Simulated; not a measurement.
# Layer-resolved density of states of Pb(110)-(1x2) missing row

The density of states of Pb(110)-(1x2) missing row, projected onto the atoms of each layer (r²SCAN, 6 × 18 k-points in the plane). Symbols along the top name the layers, the dashed line is the Fermi level. The brightest or darkest 1 % of values share one colour.

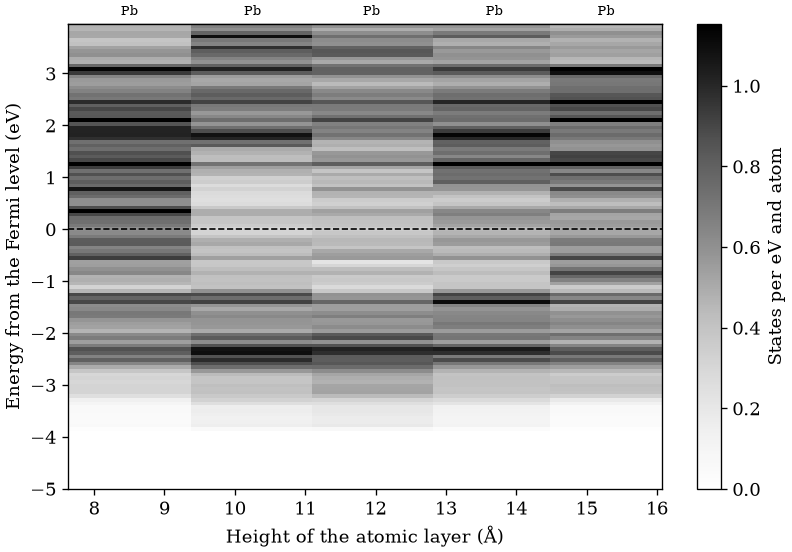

Within 1 eV of the Fermi level the lowest layer holds 0.73 states per eV and atom, the topmost 0.63 and the middle one 0.43. Rows are missing on the upper face alone. Spin–orbit coupling is left out.

Values given without a source come from calculations.

Measured cost: 66 s on 4 threads of AMD EPYC 9R45 (Zen 5), shared host (SCF and DOS, r2SCAN, Pb, 9 atoms, k-mesh 6×18×1, cutoff 500 eV).
